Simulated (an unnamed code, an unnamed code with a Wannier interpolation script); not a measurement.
# From a coarse GW mesh to bands everywhere: MoS2 (P6_3/mmc)

Aim: the G0W0 bands of MoS2 (P6_3/mmc) along the symmetry lines, with the gap off the mesh.

Method: PBEsol, Wannier functions and G0W0, plane waves, PAW, in the unnamed code.

The database entry behind the starting cell differs from later determinations by our own check (about 0.3 % long), so it need not match the best structure at ambient conditions.

### 1. The starting structure

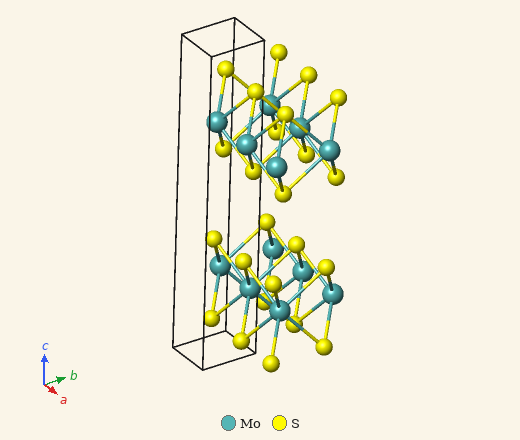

The starting structure, seen slightly off an axis (molybdenum teal, sulfur yellow). 3×2×1 cells are drawn.

Structure file:

```cif
data_structure
_symmetry_space_group_name_H-M 'P 1'
_symmetry_Int_Tables_number 1
_cell_length_a 3.1690
_cell_length_b 3.1690
_cell_length_c 12.3240
_cell_angle_alpha 90.000
_cell_angle_beta 90.000
_cell_angle_gamma 120.000
_cell_volume 107.18
loop_
_atom_site_label
_atom_site_type_symbol
_atom_site_fract_x
_atom_site_fract_y
_atom_site_fract_z
_atom_site_occupancy
Mo1 Mo 0.33333 0.66667 0.25000 1
Mo2 Mo 0.66667 0.33333 0.75000 1
S3 S 0.33333 0.66667 0.62300 1
S4 S 0.66667 0.33333 0.12300 1
S5 S 0.33333 0.66667 0.87700 1
S6 S 0.66667 0.33333 0.37700 1
```

The cell and positions come from the Crystallography Open Database and are kept as given unless a step says otherwise. The default PAW set here is soft_2. Its files were made with PBE.

### 2. PBEsol bands

The cheap functional maps the bands first; the places of the edges decide which points the dearer methods must see.

This step: DFT, PBEsol, plane waves, PAW.

Contents of input.yaml:

```yaml
crystal:
  lattice:
    - [3.169, 0.0, 0.0]
    - [-1.5845, 2.7444345046, 0.0]
    - [0.0, 0.0, 12.324]
  atoms:
    - { symbol: Mo, position: [0.3333333333, 0.6666666667, 0.25] }
    - { symbol: Mo, position: [0.6666666667, 0.3333333333, 0.75] }
    - { symbol: S, position: [0.3333333333, 0.6666666667, 0.623] }
    - { symbol: S, position: [0.6666666667, 0.3333333333, 0.123] }
    - { symbol: S, position: [0.3333333333, 0.6666666667, 0.877] }
    - { symbol: S, position: [0.6666666667, 0.3333333333, 0.377] }
kpoints:
  mp_grid: { grid: [6, 6, 2] }
  band_path:
    path:
      - [[0.0, 0.0, 0.0], [0.5, 0.0, 0.0], [0.33333333, 0.33333333, 0.0], [0.0, 0.0, 0.0], [0.0, 0.0, 0.5], [0.5, 0.0, 0.5], [0.33333333, 0.33333333, 0.5], [0.0, 0.0, 0.5]]
      - [[0.5, 0.0, 0.5], [0.5, 0.0, 0.0]]
      - [[0.33333333, 0.33333333, 0.5], [0.33333333, 0.33333333, 0.0]]
    npoints: 10
hamiltonian:
  xc: pbesol
scf:
  occupations: { method: fermi_dirac, width: 0.02 }
  n_extra_bands: 57
output:
  eigenvalues: true
  forces: true
  stress: true
  fatbands: true
  write_density: true
  write_potential: true
  elf: true
  volumetric_format: npy
```

On the command line:

```bash
> dft run input.yaml --threads 2 --pin off --max-ram 92160MiB --backend cuda --events-out ev --progress --plain --runs-dir out --devices 1 --max-vram 13GiB  # rebuilt from the run's record
```

Numbers of over 12 decimals in the logs are rounded to 6 here.

Log:

```text
scf.n_extra_bands = 57 over 26 filled bands (N_el = 52.0): the run solves 83 bands
GPUs: using 1 of 1 available (devices: 1).
Engine: dft, x86_64-unknown-linux-gnu
Pseudopotentials: kind: paw
Pseudopotential: Mo, paw, valence charge 14, recommended cutoff 420 eV (normal), Mo.paw
Pseudopotential: S, paw, valence charge 6, recommended cutoff 420 eV (normal), S.paw
Functional definition: PBEsol
  exchange = pbesol_x
  correlation = pbesol_c
device memory: the entry about to start is reckoned to put 3.2 GiB on a device that reports 76.0 GiB free (of which the cap on the GPU budget leaves the run 13.0 GiB)
GPU FFT provider: cuFFT
GPU libraries: cuBLAS 13.8.2, cuFFT 12.4.0, cuSOLVER 12.3.4
Crystal: 6 atoms, lattice volume = 107.183 Å³
Basis set: ecut = 420 eV, 2081 PW (Γ), exchange–correlation on 48×48×180 points (8 copies of the dense FFT grid, shifted against one another)
Bands: 83, of which v1, the nominal top of the filled ones, is band 26 counted from 1 (25 counted from 0)
Symmetry: 24 space group operations
Space group: P63/mmc (ITA 194), of the structure as read, at distance tolerance 4.8e-5 Å
k-points: 14 of 72
Non-local potential: Mo, projectors of the file, l = 0: 3, l = 1: 2, l = 2: 2, l = 3: 1
Non-local potential: S, projectors of the file, l = 0: 2, l = 1: 2, l = 2: 2
PAW form: soft (Blöchl's): semilocal exchange-correlation on the pseudo side does not see the compensation charge
PAW frozen core: Mo, regenerated for the run's functional, and the local potential with it (the file was generated under x = pbe(κ = 0.804, μ = 0.219515), c = pbe(β = 0.066725))
PAW frozen core: S, regenerated for the run's functional, and the local potential with it (the file was generated under x = pbe(κ = 0.804, μ = 0.219515), c = pbe(β = 0.066725))
PAW one-centre angular grid: Mo, 590 points (default); XC on 64 Gauss nodes
PAW one-centre angular grid: S, 110 points (default); XC on 64 Gauss nodes
Initial density: superposition of atomic densities (neutral atoms: chi_scale 0, normalization atom), corrected by the library's trained network
Initial wavefunctions: pseudopotential atomic-orbital guess
GPU buffer pool allocated for 51840 grid points (all kernels)
GPU transforms: local potential and band sums: pruned to the plane-wave sphere, on 24×24×90
Functional: x = pbesol(κ = 0.804, μ = 0.123457), c = pbesol(β = 0.046)
SCF iter   1: F=—  HF=-13340.310814 eV  |F-HF|=—  |Δ(HF+E_count)|=         —  Δρ=6.55e-3  dr2=2.87e-2  ethr=1.77e-3  ⟨swp⟩=5.9  Hψ=5955  notcnv=0  defer=249
preconditioner: auto → Resta (q_TF=auto, 2.418 Å⁻¹)  ε∞=2.0  [insulator: Δε(μ)=0.840 eV  Ē_g=21.401 eV  σ=0.020 eV  W_gap=1.00  n_scr=26 (ndim 8)  ℏωp=21.5 eV  f_vac=0.016  D(μ)=0.00/eV (n_scr^D=0)  ε∞_Penn≈2.0]
SCF iter   2: F=—  HF=-13340.312195 eV  |F-HF|=—  |Δ(HF+E_count)|=   1.38e-3  Δρ=3.59e-3  dr2=1.19e-2  ethr=5.52e-5  ⟨swp⟩=2.0  Hψ=1452  notcnv=0  defer=686
SCF iter   3: F=—  HF=-13340.313823 eV  |F-HF|=—  |Δ(HF+E_count)|=   1.63e-3  Δρ=2.46e-3  dr2=9.64e-3  ethr=2.29e-5  ⟨swp⟩=2.1  Hψ=780  notcnv=0  defer=686
SCF iter   4: F=—  HF=-13340.313489 eV  |F-HF|=—  |Δ(HF+E_count)|=   3.34e-4  Δρ=4.68e-4  dr2=2.25e-4  ethr=1.85e-5  ⟨swp⟩=2.2  Hψ=711  notcnv=0  defer=686
SCF iter   5: F=—  HF=-13340.313527 eV  |F-HF|=—  |Δ(HF+E_count)|=   3.80e-5  Δρ=1.31e-4  dr2=4.72e-5  ethr=4.32e-7  ⟨swp⟩=2.0  Hψ=695  notcnv=0  defer=686
SCF iter   6: F=—  HF=-13340.313536 eV  |F-HF|=—  |Δ(HF+E_count)|=   8.75e-6  Δρ=5.76e-5  dr2=8.90e-6  ethr=9.07e-8  ⟨swp⟩=1.0  Hψ=476  notcnv=0  defer=686
SCF iter   7: F=—  HF=-13340.313535 eV  |F-HF|=—  |Δ(HF+E_count)|=   3.50e-7  Δρ=7.01e-6  dr2=1.15e-7  ethr=1.71e-8  ⟨swp⟩=2.1  Hψ=616  notcnv=0  defer=686
SCF iter   8: F=-13340.313535 eV  HF=-13340.313535 eV  |F-HF|=2.56e-8  |Δ(HF+E_count)|=   1.99e-8  Δρ=3.22e-6  dr2=2.91e-8  ethr=1.92e-10  ⟨swp⟩=18.6  Hψ=9627  notcnv=0
SCF 1 converged in 8 iterations: F = -13340.313535 eV  dr2 = 2.91e-8
[...]
device memory: the entry about to start is reckoned to put 2.6 GiB on a device that reports 77.1 GiB free (of which the cap on the GPU budget leaves the run 13.0 GiB)
NSCF: frozen V_eff on 93 k-points
SCF converged after 8 iterations
Free energy (F): -13340.313535 eV
Harris-Foulkes:  -13340.313535 eV  (|F-HF|=2.56e-8)
Internal energy: -13340.313535 eV  (E = F + TS)
E sigma→0 (E₀):  -13340.313535 eV
Fermi energy:    11.218094 eV
--- Per-component energies (eV) ---
  E_band       = -316.080121
  E_kinetic    = 1309.845210
  E_local      = -3925.049290  (includes V_loc(G=0)·N_el)
  E_nonlocal   = 402.659347
  E_hartree    = 1506.792186
  E_xc         = -750.416969
  E_vxc        = -807.936300  (∫ρ·V_xc dr)
  E_paw        = -8623.594043  (= ΣΔE_a)
  E_vpaw       = -309.194309  (= ΣTr[D̂ρ^β])
  E_aug_tail   = 0.000074  (compensation charges beyond the density's cutoff)
  E_ewald      = -3261.216446
  E_core_change = 0.666396  (= ΣΔE_core)
  E_smearing   = -0.000000  (= −TS)
  E_closure    = 0.000000  (closes the sum)
  Σ components = -13340.313535   (vs F -13340.313535, Δ=0.00e0)
--- Forces (eV/Å), atoms counted from 1 ---
  atom   1  Mo    -0.00000000    -0.00000000     0.00000000
  atom   2  Mo     0.00000000     0.00000000     0.00000000
  atom   3  S     -0.00000000     0.00000000     0.30862727
  atom   4  S     -0.00000000    -0.00000000     0.30862727
  atom   5  S      0.00000000     0.00000000    -0.30862727
  atom   6  S      0.00000000    -0.00000000    -0.30862727
  max |Σ_I F_I| component: 6.94e-18 eV/Å
--- Stress (GPa, compression-positive) ---
       -3.281764       0.000000       0.000000
        0.000000      -3.281764      -0.000000
       -0.000000      -0.000000      -2.343343
  P = ⅓ Tr σ = -2.9690 GPa (-29.690 kbar)
--- Band table (eV; the first three rows and the last of 14) ---
  k-point 0: bands = [... 22 lower, 8.6788, 9.6282, 9.6418, 10.8147, 12.9067, 12.9067, 12.9343, 12.9343, ... 53 higher]
  k-point 1: bands = [... 22 lower, 8.6554, 8.6554, 10.5457, 10.5457, 12.9122, 12.9122, 12.9122, 12.9122, ... 53 higher]
  k-point 2: bands = [... 22 lower, 8.7477, 9.5986, 9.6662, 10.0339, 12.2806, 12.6458, 12.6679, 12.8682, ... 53 higher]
  k-point 13: bands = [... 22 lower, 7.9496, 7.9496, 10.1009, 10.1009, 11.8482, 11.8482, 13.0669, 13.0669, ... 53 higher]
```

Run time: 10 s. Hardware: 1 × NVIDIA H100 80GB HBM3 (shared by 6 runs) with 2 threads of AMD EPYC 7R13 (Zen 3), shared host; peak memory 1 GiB.

Reading the cycles: dr2 is the Hartree energy of the density residual (eV), the measure of convergence; HF is the Harris–Foulkes estimate of the energy, which meets the free energy F at convergence.

Numbers from this step:

```
pressure             : -2.969 GPa
filled bands         : 26
gap                  : 0.8427 eV
valence top at       : Γ
conduction bottom at : k = (0.167, 0.167, 0.000)
least direct gap     : 1.650 eV
```

The gap is indirect, with the least direct gap 0.81 eV higher.

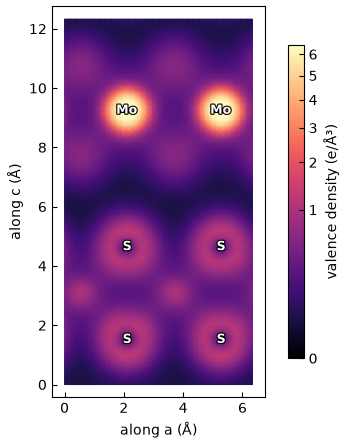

Valence density in the ac plane at fractional y = 0.333, with atoms of Mo and S within 0.2 Å of it. It is the smooth field of the valence electrons, not physical close to the nuclei. The colour scale is stretched toward low values.

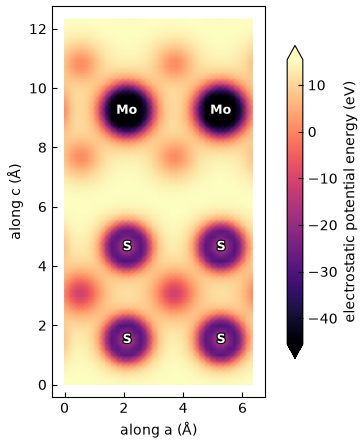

Electrostatic potential energy in the ac plane at fractional y = 0.333, with atoms of Mo and S within 0.2 Å of it. With pseudopotentials it is smooth inside the atoms' cores, unlike the true potential.

### 3. Wannier functions (Mo:4d S:3p) on 12×12×4

Localised functions give a small Hamiltonian that interpolates between mesh points at no cost.

This step: maximally localised Wannier functions, PBEsol, plane waves, PAW.

input.yaml, the sections that differ from step 2:

```yaml
kpoints:
  mp_grid: { grid: [6, 6, 2] }
scf:
  occupations: { method: fixed }
  n_extra_bands: 57
output:
  wannier:
    kmesh: [12, 12, 4]
    projections: [{ species: Mo, l: d, shell: 4 }, { species: S, l: p, shell: 3 }]
    minimise: true
    write_hr: true
    seedname: w
    conv_tol: 1.0e-07
    max_iter: 4000
    disentanglement:
      window: [3.75, 16.17]
      frozen_window: [3.75, 13.06]
      conv_tol: 1.0e-08
# crystal, hamiltonian: as in step 2
```

Log:

```text
[...]
GPUs: using 1 of 1 available (devices: 1).
[...]
GPU FFT provider: cuFFT
GPU libraries: cuBLAS 13.8.2, cuFFT 12.4.0, cuSOLVER 12.3.4
Crystal: 6 atoms, lattice volume = 107.183 Å³
Basis set: ecut = 420 eV, 2081 PW (Γ)
Bands: 83, of which v1, the nominal top of the filled ones, is band 26 counted from 1 (25 counted from 0)
Symmetry: 24 space group operations
[...]
k-points: 14 of 72
[...]
GPU buffer pool allocated for 51840 grid points (all kernels)
[...]
SCF iter   1: F=—  HF=-13340.310935 eV  |F-HF|=—  |Δ(HF+E_count)|=         —  Δρ=6.56e-3  dr2=2.91e-2  ethr=1.77e-3  ⟨swp⟩=4.7  Hψ=4203  notcnv=0  defer=753
[...]
SCF iter   8: F=-13340.313605 eV  HF=-13340.313605 eV  |F-HF|=1.89e-8  |Δ(HF+E_count)|=   8.12e-9  Δρ=2.79e-6  dr2=2.19e-8  ethr=1.92e-10  ⟨swp⟩=12.4  Hψ=8178  notcnv=0
SCF 1 converged in 8 iterations: F = -13340.313605 eV  dr2 = 2.19e-8
[...]
NSCF: frozen V_eff on 14 k-points
the band table was solved once the SCF had ended and its energy, with any forces and stress, was formed, with the checks that follow a solve (4477 applications of the Hamiltonian). They found nothing against the state; the energy, forces and stress were not computed again (output.eigenvalues in the input reference)
[...]
the Wannier pass solved 61 of the 576 points of its mesh, and has the states at the others by symmetry: states obtained by the crystal's operations at points that were solved too leave a residual of 2.82e-13 eV (read by the count's bands and the next), within 6.67e-6 eV
SCF converged after 8 iterations
Free energy (F): -13340.313605 eV
[...]
Internal energy: -13340.313605 eV  (E = F + TS)
E sigma→0 (E₀):  -13340.313605 eV
Fermi energy:    10.814653 eV
[...]
--- Band table (eV; the first three rows and the last of 14) ---
  k-point 0: bands = [... 22 lower, 8.6788, 9.6282, 9.6418, 10.8147, 12.9067, 12.9067, 12.9343, 12.9343, ... 53 higher]
  k-point 1: bands = [... 22 lower, 8.6554, 8.6554, 10.5457, 10.5457, 12.9122, 12.9122, 12.9122, 12.9122, ... 53 higher]
  k-point 2: bands = [... 22 lower, 8.7477, 9.5986, 9.6662, 10.0339, 12.2806, 12.6458, 12.6679, 12.8682, ... 53 higher]
  k-point 13: bands = [... 22 lower, 7.9496, 7.9496, 10.1009, 10.1009, 11.8482, 11.8482, 13.0669, 13.0669, ... 53 higher]
Wannier search: line search 1 of at most 4000: gauge-dependent spread (as the search counts it) 2.3113658 Å², largest recent change 6.8e-1 Å² and fall left 1.7e-4 Å² against conv_tol 1.0e-7 Å², 0 stops escaped
```

The job ended after 17 s (1 × NVIDIA H100 80GB HBM3 (shared by 6 runs) with 2 threads; peak memory 1.5 GiB; 21 s of CPU time).

Numbers from this step:

| Property | Result |
| --- | --- |
| gauge-invariant spread | 36.55 Å² |
| diagonal spread | 0.05395 Å² |
| off-diagonal spread | 2.227 Å² |
| total spread | 38.84 Å² |
| least projectability | 0.4971 |
| localisation steps | 37 |
| disentanglement steps | 4 |
| r.m.s. interpolation error | 2.09e-4 eV |
| r.m.s. error near the gap | 2.45e-4 eV |

Near the gap the model misses directly solved bands by 0.2 meV r.m.s. and by 3 meV at most in the window tested. This tests the starting bands, not the corrections carried with them.

Wannier functions, by row:

| function | x (Å) | y (Å) | z (Å) | spread (Å²) | nearest atom | distance (Å) |
| --- | --- | --- | --- | --- | --- | --- |
| 1 | 0.093 | 1.883 | 3.081 | 1.654 | Mo1 | 0.108 |
| 2 | -0.001 | 1.786 | 3.081 | 1.944 | Mo1 | 0.043 |
| 3 | 0.001 | 1.873 | 3.081 | 1.944 | Mo1 | 0.044 |
| 4 | 0 | 1.722 | 3.081 | 1.654 | Mo1 | 0.108 |
| 5 | -0.093 | 1.883 | 3.081 | 1.654 | Mo1 | 0.108 |
| 6 | 1.678 | 0.861 | 9.243 | 1.654 | Mo2 | 0.108 |
| 7 | 1.585 | 0.958 | 9.243 | 1.944 | Mo2 | 0.043 |
| 8 | 1.584 | 0.871 | 9.243 | 1.944 | Mo2 | 0.044 |
| 9 | 1.584 | 1.022 | 9.243 | 1.654 | Mo2 | 0.108 |
| 10 | 1.491 | 0.861 | 9.243 | 1.654 | Mo2 | 0.108 |
| 11 | -0.069 | 1.79 | 7.679 | 1.761 | S3 | 0.079 |
| 12 | 0.069 | 1.79 | 7.679 | 1.761 | S3 | 0.079 |
| 13 | 0 | 1.909 | 7.679 | 1.761 | S3 | 0.079 |
| 14 | 1.653 | 0.954 | 1.517 | 1.761 | S4 | 0.079 |
| 15 | 1.516 | 0.954 | 1.517 | 1.761 | S4 | 0.079 |
| 16 | 1.584 | 0.835 | 1.517 | 1.761 | S4 | 0.079 |
| 17 | 0.069 | 1.79 | 10.81 | 1.761 | S5 | 0.079 |
| 18 | -0.069 | 1.79 | 10.81 | 1.761 | S5 | 0.079 |
| 19 | 0 | 1.909 | 10.81 | 1.761 | S5 | 0.079 |
| 20 | 1.653 | 0.954 | 4.645 | 1.761 | S6 | 0.079 |
| 21 | 1.516 | 0.954 | 4.645 | 1.761 | S6 | 0.079 |
| 22 | 1.585 | 0.835 | 4.645 | 1.761 | S6 | 0.079 |

Frozen up to 2.24 eV; above it the model need not follow the bands. The electronic bands at the labelled points (eV, zero at the valence-band top):

| point | band 23 | band 24 | band 25 | band 26 | band 27 | band 28 | band 29 | band 30 |
| --- | --- | --- | --- | --- | --- | --- | --- | --- |
| Γ | -2.14 | -1.19 | -1.17 | 0.00 | 2.09 | 2.09 | 2.12 | 2.12 |
| M | -1.73 | -1.52 | -1.43 | -1.30 | 1.59 | 1.64 | 1.98 | 2.25 |
| K | -2.69 | -2.69 | -0.79 | -0.62 | 1.03 | 1.03 | 1.78 | 2.82 |
| Γ | -2.14 | -1.19 | -1.17 | 0.00 | 2.09 | 2.09 | 2.12 | 2.12 |
| A | -2.16 | -2.16 | -0.27 | -0.27 | 2.10 | 2.10 | 2.10 | 2.10 |
| L | -1.62 | -1.62 | -1.36 | -1.36 | 1.61 | 1.61 | 2.13 | 2.13 |
| H | -2.87 | -2.87 | -0.71 | -0.71 | 1.03 | 1.03 | 2.25 | 2.25 |
| A | -2.16 | -2.16 | -0.27 | -0.27 | 2.10 | 2.10 | 2.10 | 2.10 |
| jump to L | -1.62 | -1.62 | -1.36 | -1.36 | 1.61 | 1.61 | 2.13 | 2.13 |
| M | -1.73 | -1.52 | -1.43 | -1.30 | 1.59 | 1.64 | 1.98 | 2.25 |
| jump to H | -2.87 | -2.87 | -0.71 | -0.71 | 1.03 | 1.03 | 2.25 | 2.25 |
| K | -2.69 | -2.69 | -0.79 | -0.62 | 1.03 | 1.03 | 1.78 | 2.82 |

The same for Kohn-Sham, solved directly:

| point | band 23 | band 24 | band 25 | band 26 | band 27 | band 28 | band 29 | band 30 |
| --- | --- | --- | --- | --- | --- | --- | --- | --- |
| Γ | -2.14 | -1.19 | -1.17 | 0.00 | 2.09 | 2.09 | 2.12 | 2.12 |
| M | -1.73 | -1.52 | -1.43 | -1.30 | 1.59 | 1.64 | 1.98 | 2.25 |
| K | -2.69 | -2.69 | -0.79 | -0.62 | 1.03 | 1.03 | 1.78 | 2.82 |
| Γ | -2.14 | -1.19 | -1.17 | 0.00 | 2.09 | 2.09 | 2.12 | 2.12 |
| A | -2.16 | -2.16 | -0.27 | -0.27 | 2.10 | 2.10 | 2.10 | 2.10 |
| L | -1.62 | -1.62 | -1.36 | -1.36 | 1.61 | 1.61 | 2.13 | 2.13 |
| H | -2.87 | -2.87 | -0.71 | -0.71 | 1.03 | 1.03 | 2.25 | 2.25 |
| A | -2.16 | -2.16 | -0.27 | -0.27 | 2.10 | 2.10 | 2.10 | 2.10 |
| L | -1.62 | -1.62 | -1.36 | -1.36 | 1.61 | 1.61 | 2.13 | 2.13 |
| M | -1.73 | -1.52 | -1.43 | -1.30 | 1.59 | 1.64 | 1.98 | 2.25 |
| H | -2.87 | -2.87 | -0.71 | -0.71 | 1.03 | 1.03 | 2.25 | 2.25 |
| K | -2.69 | -2.69 | -0.79 | -0.62 | 1.03 | 1.03 | 1.78 | 2.82 |

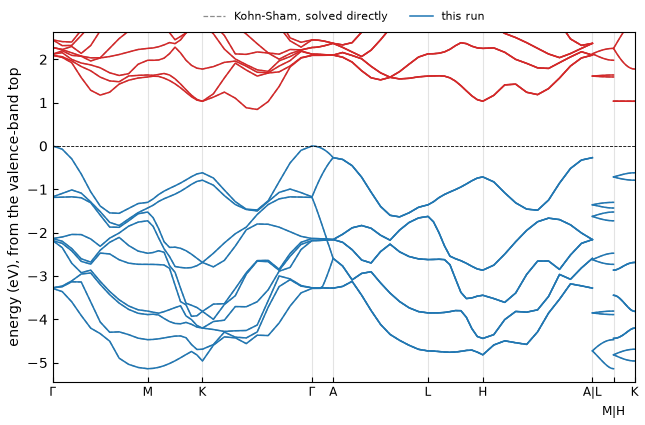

Electronic bands along the path; lines of filled and empty bands in two colours; dashed: Kohn-Sham, solved directly.

(Continued in part 2 of 2.)

[Paths, hosts, dates, memory and timing lines, banners, echoed tables and standing remarks are left out of the program output.]

[Logs are printed without paths, hosts, clocks, repeated set-up lines and the standing remarks that a program may print on its own settings, such as how far it seeks lower states.]

[Runs of the session that timed out or met a known fault of the program may be left out.]

[Hosts, paths, dates, database ids (printed as entryN), source tags and the programs' standing remarks are cut or masked in the printed files.]
